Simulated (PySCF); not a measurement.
# C$_{3}$H$_{4}$N$_{2}$, SMILES `c1cn[nH]c1`: electronic structure

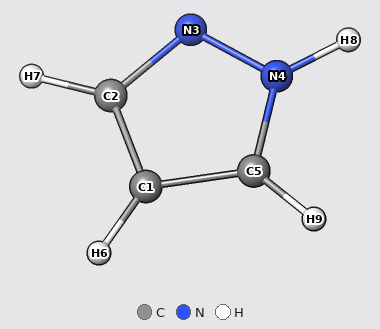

The molecule, with its atoms numbered as below. No frequency check shows the geometry to be a minimum.

Geometry (Å), atoms numbered from 1:

```
C1       0.7221    0.9466    0.0000
C2       1.0839   -0.4094    0.0000
N3       0.0184   -1.1840    0.0000
N4      -1.0238   -0.3595    0.0000
C5      -0.6517    0.9369    0.0000
H6       1.3718    1.7969    0.0000
H7       2.0660   -0.8380    0.0000
H8      -1.9591   -0.7341    0.0000
H9      -1.3668    1.7344    0.0000
```

## 1. Removing or adding an electron

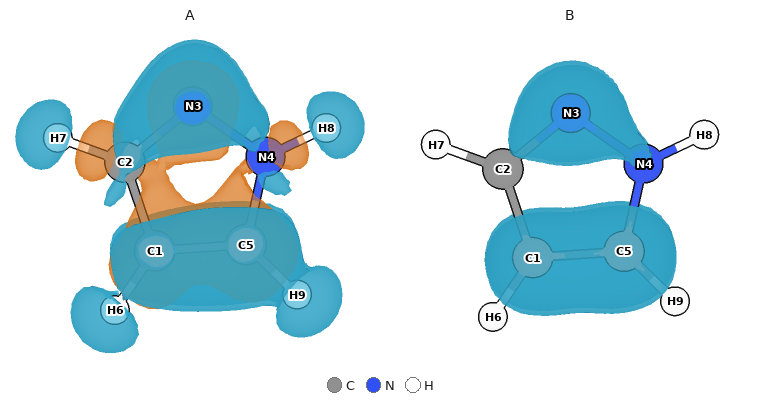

The Fukui function f⁻ from two separate SCF calculations and the density of the HOMO, at ±0.02 e/Å³ (light blue positive, orange negative).

Method: PBE0/def2-SVPD; geometry: GFN2-xTB; program: PySCF.

Question: Which panel is which, and how good is the frozen-orbital picture?

Answer: A is f⁻ (it has negative regions), B the HOMO density. The HOMO lies on C5 (30 %), N3 (27 %) and C1 (26 %); f⁻ (Hirshfeld-condensed) is largest on N3 (0.21), C5 (0.20) and C1 (0.17); the vertical ionisation energy is 9.49 eV (the stability of the cation's solution wasn't checked). Relaxation shifts 25 % of the electron between atoms. The orbital energy is −7.28 eV.

## 2. Localised orbitals

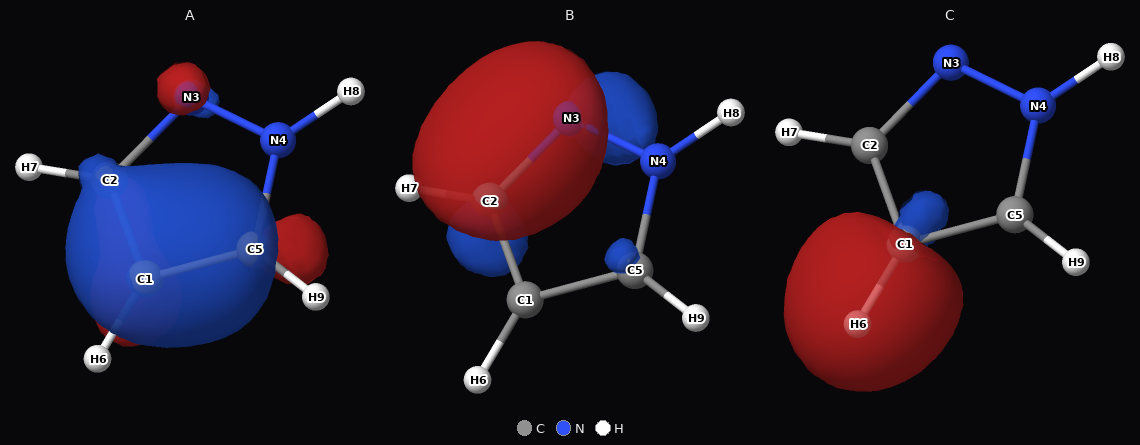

Foster–Boys orbitals, occupied; each surface holds about 85 % of the orbital's density. Energies are diagonal elements of the Fock matrix.

Level of theory: r2SCAN/def2-TZVP (PySCF), at a geometry from GFN2-xTB.

Question: What does each orbital represent in a Lewis picture?

Answer: By panel:
- A: bent (banana) bond C1–C5 (C1 50 %, C5 42 %, C2 4 %; −11.4 eV)
- B: bent (banana) bond N3–C2 (N3 55 %, C2 42 %; −13.4 eV)
- C: σ bond C1–H6 (C1 56 %, H6 43 %; −12.9 eV)

Question: How do all the valence pairs divide up?

Answer: 13 pairs: 6 σ bonds, 6 bent bonds and 1 lone pair.

## 3. The π system

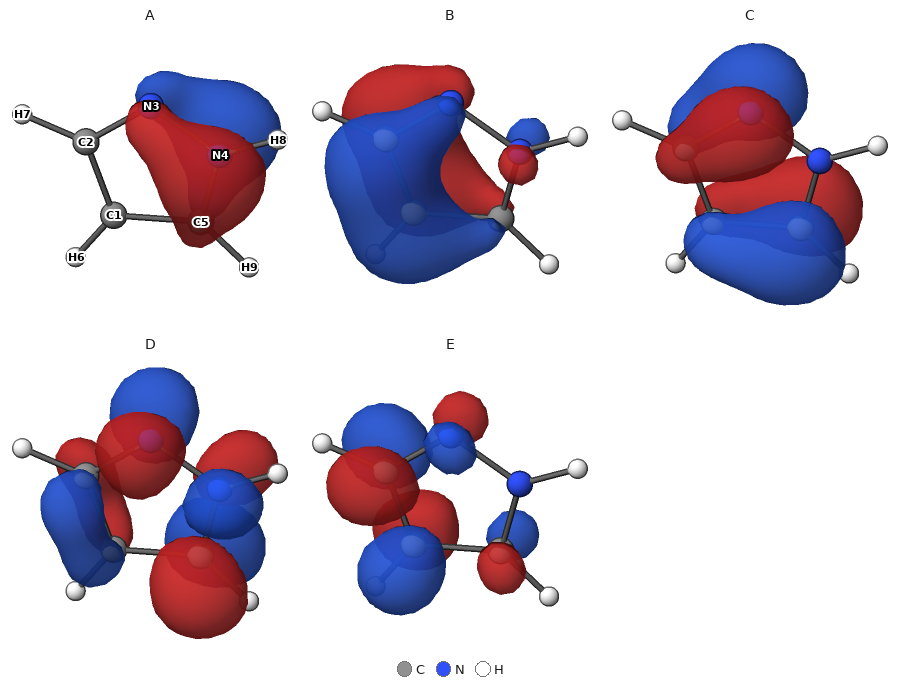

Natural orbitals of the π active space, CASSCF(6,5), triplet state at the geometry of the singlet, in order of falling occupation.

Level of theory: 6-311G** basis (PySCF), at a geometry from GFN2-xTB.

Question: What are the natural occupation numbers?

Answer: A 2.00, B 1.86, C 1.06, D 0.94, E 0.13.

Question: Where does the lowest triplet lie relative to the singlet, at this geometry and within this active space?

Answer: 5.32 eV above it by strongly contracted NEVPT2 (+4.60 eV by CASSCF); a small basis tends to put such gaps a few tenths of an eV too high. This is a vertical energy for π states alone; a state that uses lone pairs or σ orbitals may lie lower.

The PySCF runs shown took 62 s, 33 s and 28 s on 1 thread of Intel(R) Xeon(R) Platinum 8488C (Sapphire Rapids) (shared host).
